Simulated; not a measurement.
# Is HfInGe in the AlB2 type a stable metal?, part 3 of 3

Question: is the lattice of HfInGe in the AlB2 type stable, and if so, what are its coupling constant and resistivity?

DFT PBE, scalar-relativistic, plane waves, PAW; PAW set soft_1.

So far, lowest on path (cm⁻¹): step 5 (phonons by linear response: q 2×2×2, k 4×4×6) -70.8. The relaxed cell has a = 4.945, c = 2.929 Å (conventional setting).

The structure was built from a prototype and need not be the compound's stable phase.

## (6) Phonons: q 3×3×2, k 6×6×8 (continued)

Solved on the 3×3×2 mesh alone; all other wavevectors are interpolated. The phonon branches at the labelled points (cm⁻¹):

```csv
point,branch 1,branch 2,branch 3,branch 4,branch 5,branch 6,branch 7,branch 8,branch 9
Γ,0,0,0,36,63,63,83,115,115
M,-59,21,31,45,52,68,77,133,144
K,-68,14,30,56,58,65,115,126,130
Γ,0,0,0,36,63,63,83,115,115
A,82,82,86,86,103,149,149,160,174
L,-43,42,62,82,117,143,155,159,172
H,-23,22,61,98,126,129,154,172,177
A,82,82,86,86,103,149,149,160,174
jump to L,-43,42,62,82,117,143,155,159,172
M,-59,21,31,45,52,68,77,133,144
jump to H,-23,22,61,98,126,129,154,172,177
K,-68,14,30,56,58,65,115,126,130
```

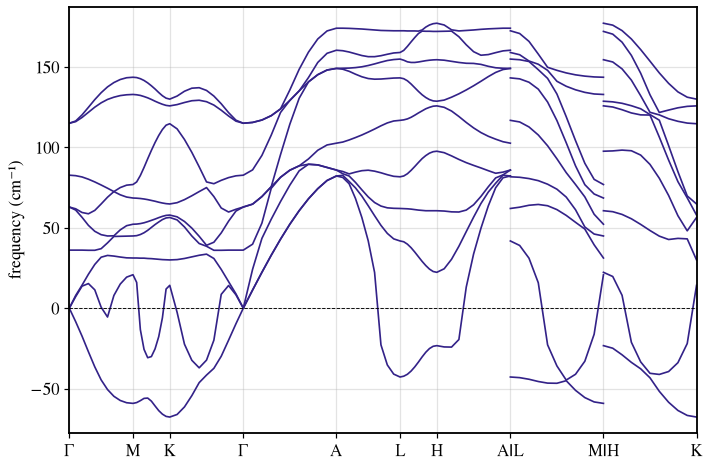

Phonon branches along the path.

Lowest modes at the softest wavevector of the mesh. The modes at q = (0.333, 0.333, 0.000) (shares of kinetic energy by element, %) (negative means imaginary):

```csv
mode,frequency (cm⁻¹),Hf %,Ge %,In %
1,-67.7,0,51,49
2,14.2,77,0,23
3,30.0,0,100,0
4,56.4,99,1,0
5,57.9,0,0,100
6,64.8,100,0,0
```

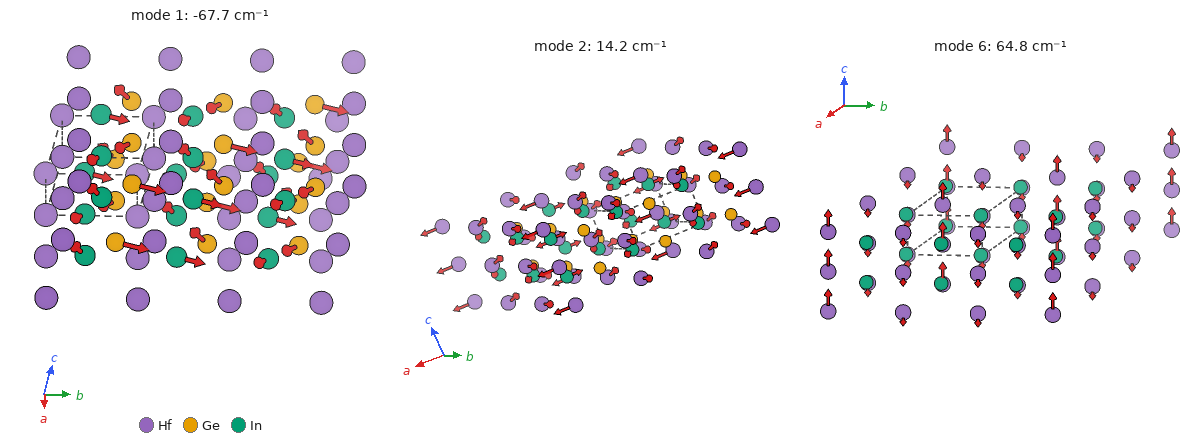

Displacement patterns of modes 1, 2 and 6 at q = (0.333, 0.333, 0.000); arrows are exaggerated. 3×3×2 cells are drawn. Some periodic images of atoms are drawn too.

The modes has structure finer than the step of the table below, so its rows give means over 10 cm⁻¹, whole bins alone (the curve runs from -76.7 to 192 cm⁻¹). Peaks (cm⁻¹: height): Ge -39.6: 0.0138, 85.2: 0.0264, 107.2: 0.0182, 132.5: 0.0467; Hf -39.6: 0.0237, 59.9: 0.0350, 105.5: 0.0208, 120.7: 0.0231, 132.5: 0.0195, 151.0: 0.0211; In 85.2: 0.0369, 105.5: 0.0152, 120.7: 0.0199, 137.5: 0.0409, 151.0: 0.0267, 161.2: 0.0201, 171.3: 0.0256.

Phonopy on the run's constants, 13x13x19 mesh, Gaussian sigma 2.0 cm⁻¹. The modes by wavenumber; means over each step; values in 1/cm⁻¹/cell:

```csv
wavenumber (cm⁻¹),Ge,Hf,In
-70,2.5e-4,4.0e-6,2.6e-4
-60,0.00208,0.00174,0.00332
-50,0.00483,0.00922,0.00777
-40,0.0122,0.0219,0.00780
-30,0.00840,0.0163,0.00654
-20,0.00393,0.00854,0.00402
-10,0.00148,0.00380,0.00246
0,5.7e-4,0.00147,6.8e-4
10,9.7e-4,0.00330,0.00158
20,0.00263,0.00458,0.00414
30,0.0119,0.00951,0.00715
40,0.0160,0.0168,0.0117
50,0.0160,0.0203,0.0118
60,0.0162,0.0302,0.0115
70,0.0169,0.0197,0.0134
80,0.0211,0.0170,0.0237
90,0.0189,0.0153,0.0279
100,0.0142,0.0108,0.0107
110,0.0162,0.0131,0.00739
120,0.0110,0.0157,0.0134
130,0.0334,0.0134,0.0312
140,0.0374,0.0161,0.0341
150,0.0214,0.0182,0.0225
160,0.00794,0.00935,0.0142
170,0.00371,0.00352,0.0195
180,3.6e-4,2.8e-4,0.00139
```

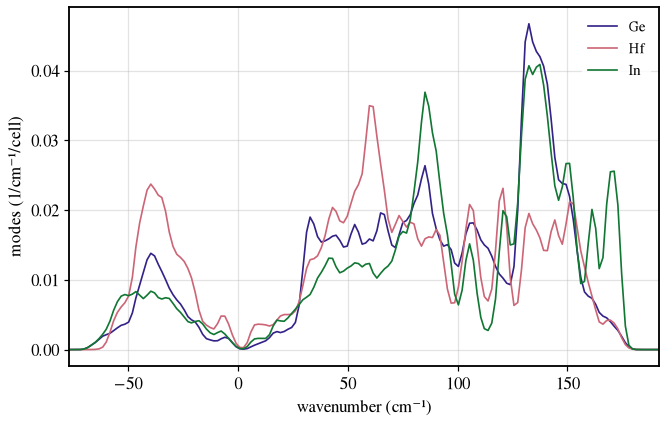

Modes, plotted against wavenumber.

No LO-TO term; unit eigenvectors of the mass-weighted matrix. Modes at Γ, with each element's share of the kinetic energy:

```csv
mode,frequency (cm⁻¹),symmetry,Hf %,Ge %,In %
1,0.0,unnamed,49,20,31
2,0.0,unnamed,49,20,31
3,0.0,unnamed,49,20,31
4,36.1,A2'',3,75,21
5,62.9,E',31,68,0
6,62.9,E',31,68,0
7,82.7,A2'',48,5,47
8,115.0,E',20,12,68
9,115.0,E',20,12,68
```

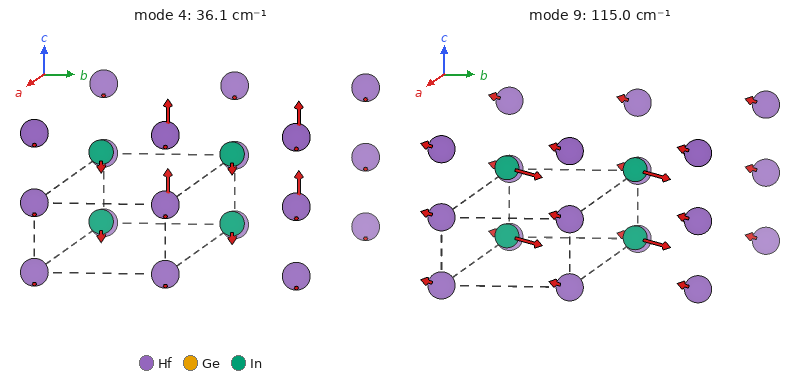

Displacement patterns of modes 4 and 9 at Γ; arrows are exaggerated. Ge lies hidden behind other atoms in this view. 1×2×2 cells are drawn. Some periodic images of atoms are drawn too.

Among the solved wavevectors the lowest mode, translations apart, is -67.7 cm⁻¹, imaginary.

## (7) Results

| Item | Value |
| --- | --- |
| phonon run of the rows without a label of their own | PBE, q 3×3×2, k 6×6×8 |
| softest mode on the q mesh | -67.7 cm⁻¹ at q = (0.333, 0.333, 0) |
| highest frequency, solved or plainly interpolated | 177 cm⁻¹ |

**Reading.** The lattice is dynamically unstable at this level: a mode at q = (0.333, 0.333, 0) is imaginary, 67.7i cm⁻¹, so no harmonic coupling constant or resistivity is defined for this structure. These meshes are coarse, and single modes of a metal can move by tens of cm⁻¹ with the k mesh. The coarser mesh found an imaginary mode at another wavevector, which this mesh lacks. Spin–orbit coupling, left out here, matters for Hf. The phonon runs are not spin-polarised. The structure was built by hand as an ordered model, and its stability against other phases was not tested.

Wall times in the study that this comes from, which may hold more runs than are used here (PBE, HfInGe, 3 atoms, cutoff 420 eV), all on 4 threads of Arm Neoverse V1, shared host:

| run | k-mesh | q-mesh | wall time |
| --- | --- | --- | --- |
| cell relaxation | 9×9×8 | – | 87 s |
| cell relaxation | 9×9×10 | – | 26 s |
| cell relaxation | 6×6×10 | – | 17 s |
| DFPT phonons | 4×4×6 | 2×2×2 | 63 s |
| DFPT phonons | 6×6×8 | 3×3×2 | 4.1 min |

[Logs are printed without paths, hosts, clocks, repeated set-up lines and the standing remarks that a program may print on its own settings, such as how far it seeks lower states.]

[Hosts, paths, dates, database ids (printed as entryN), source tags and the programs' standing remarks are cut or masked in the printed files.]
